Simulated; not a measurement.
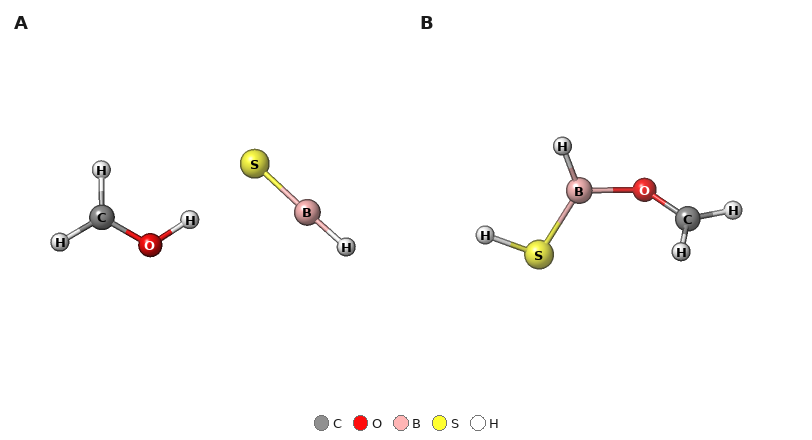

2 stationary structures of one formula. Charge +1, singlet. Geometries: PBE0-D4/def2-TZVP. Electronic energies: RHF-CCSD(T) (frozen core)/def2-TZVPP, without zero-point energy. No frequency run is at hand to confirm each as a minimum. Each is one conformer, not always the lowest.

**Rank them by energy, lowest first.**

B is lowest (C1); A lies 1.075 eV above it.

Give E(B) − E(A) in eV at these levels too: PBE-D4/def2-TZVPP; RHF-CCSD(T) (frozen core)/def2-TZVPP; PBE0-D4/def2-TZVPP; PBE0-D4/def2-TZVP; ωB97M-V/def2-TZVPP; r2SCAN-D4/def2-TZVPP; B3LYP-D4/def2-TZVPP.

| level | E(B) − E(A) (eV) |
| --- | --- |
| PBE-D4/def2-TZVPP | −1.086 |
| RHF-CCSD(T) (frozen core)/def2-TZVPP | −1.075 |
| PBE0-D4/def2-TZVPP | −1.161 |
| PBE0-D4/def2-TZVP | −1.189 |
| ωB97M-V/def2-TZVPP | −1.120 |
| r2SCAN-D4/def2-TZVPP | −1.137 |
| B3LYP-D4/def2-TZVPP | −1.101 |

Timing: 14 timed runs behind this (inputs of 8 atoms) took 2.1 to 64 s of wall time each (median 5.1 s), on 2 threads of Arm Neoverse V1. The hosts were shared, so the times are rough. The program was a development build.
